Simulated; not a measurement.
Run report: AlCl2, single-point calculation

System: AlCl2, multiplicity 2.
Method: BLYP/def2-TZVP, UKS.

The geometry was optimised with PBE0/def2-SVP.

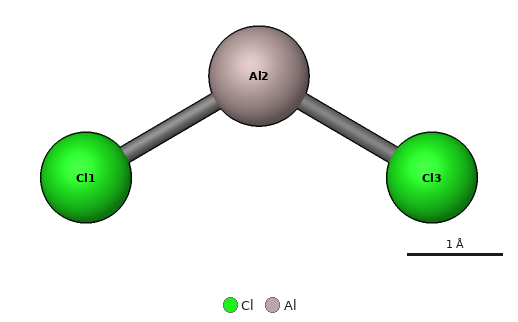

The structure (ball-and-stick view, seen on its broad side; atoms are numbered from 1 in the order of the input). Sticks mark near contacts.

**Key numbers**

| quantity | value |
| --- | --- |
| outcome | converged |
| total energy | −1162.966681 hartree |
| basis functions | 111 |
| ⟨S²⟩ | 0.751 |
| SCF solution under orbital rotations | stable |
| hardware | 1 thread of Intel Xeon (Granite Rapids), 96 GiB of memory available, shared host |
| wall time | 1.9 s |
| peak memory | 0.15 GiB |

**Input**
```yaml
basis:
  gaussian:
    orbitals: def2-TZVP
crystal:
  periodic: [false, false, false]
  atoms:
    - {symbol: Cl, position_ang: [-1.148709, -0.113296, 1.753930]}
    - {symbol: Al, position_ang: [0.018706, -0.011847, -0.001780]}
    - {symbol: Cl, position_ang: [-0.611957, 1.229183, -1.588530]}
magnetization:
  spin_polarized: true
  initial_magnetization: 1
hamiltonian:
  xc: {name: BLYP}
```

Command:
```bash
dft run run.yaml --threads 1 --pin off --max-ram 3480MiB --events-out events.jsonl --progress --plain --runs-dir runs
```

**What the program printed**
```
Functional definition: BLYP
  name "BLYP"
  parameter beta = 0.0042
  parameter a = 0.04918
  parameter b = 0.132
  parameter c = 0.2533
  parameter d = 0.349
  exchange = b88_x(beta = beta)
  correlation = lyp_c(a = a, b = b, c = c, d = d)
771 factors; their error is unknown
mean field evaluation 1: about -31644.4308 eV, gradient 1.7e1 eV
mean field evaluation 2: about -31641.8440 eV, gradient 2.9e1 eV
mean field evaluation 4: about -31645.9333 eV, gradient 1.0e0 eV
mean field evaluation 8: about -31645.9352 eV, gradient 7.3e-2 eV
mean field evaluation 16: about -31645.9352 eV, gradient 1.8e-5 eV
mean field -31645.93524281 eV, -1162.9666697878 hartree, gradient 1.8e-5 eV, S^2 0.751318; 0 other end points of the search recorded, 0 dependent functions left out
reference -31645.93554167 eV, -1162.9666807707 hartree; 24, 23 occupied and 87, 88 virtual orbitals, 771 factors
Total energy: -31645.93554167 eV, -1162.9666807707 hartree
```
